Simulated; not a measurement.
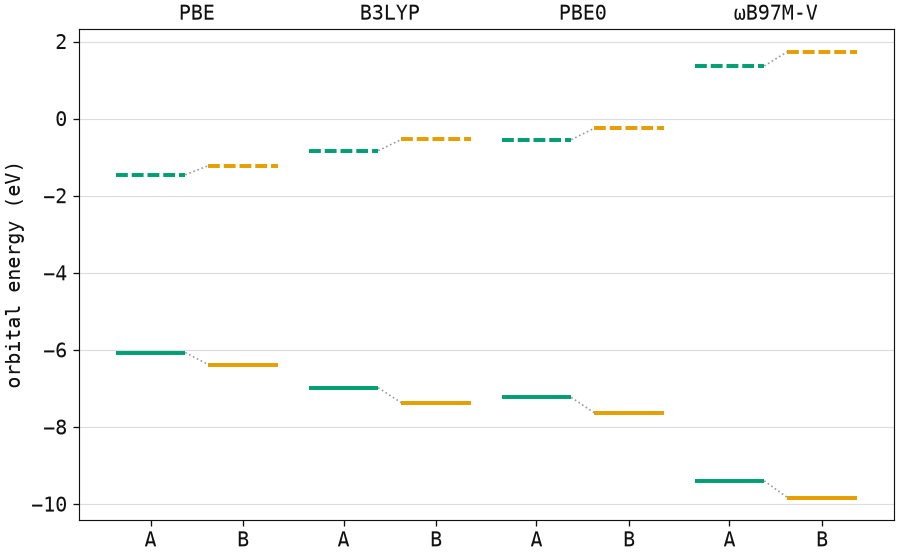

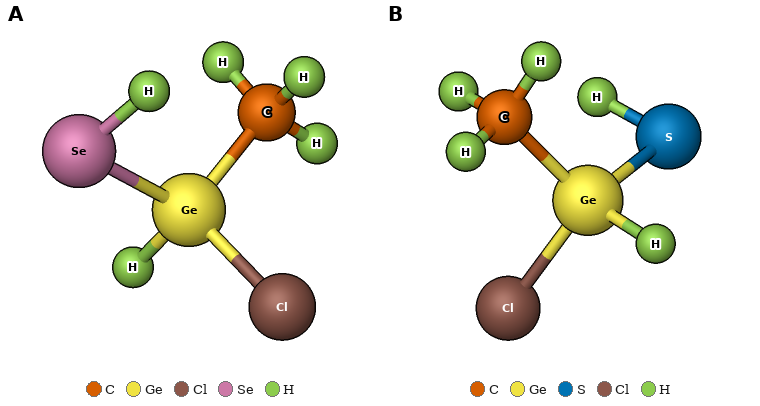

One change: A, CH₅ClGeSe (SMILES [CH3][Ge@@H]([Cl])[SeH]), becomes B, CH₅ClGeS (SMILES [CH3][Ge@H]([SH])[Cl]). SeH on Ge is replaced by SH. HOMO (solid) and LUMO (dashed) computed in def2-TZVPP at PBE0-D4/def2-TZVP geometries, both minima by their frequencies, gas phase. Empty levels above zero depend strongly on the basis.

> What does the change do to HOMO and LUMO?

PBE: the HOMO falls by 0.32 eV, the LUMO rises by 0.24 eV, and the separation goes from 4.61 to 5.16 eV. B3LYP: the HOMO falls by 0.39 eV, the LUMO rises by 0.29 eV, and the separation goes from 6.15 to 6.83 eV. PBE0: the HOMO falls by 0.40 eV, the LUMO rises by 0.30 eV, and the separation goes from 6.68 to 7.38 eV. ωB97M-V: the HOMO falls by 0.44 eV, the LUMO rises by 0.37 eV, and the separation goes from 10.76 to 11.56 eV.

> Do the functionals agree on the effect?

They agree on the direction for both levels; the HOMO shift lies between −0.44 and −0.32 eV and the LUMO shift between 0.24 and 0.37 eV, while the separations themselves differ by up to 6.4 eV between functionals.
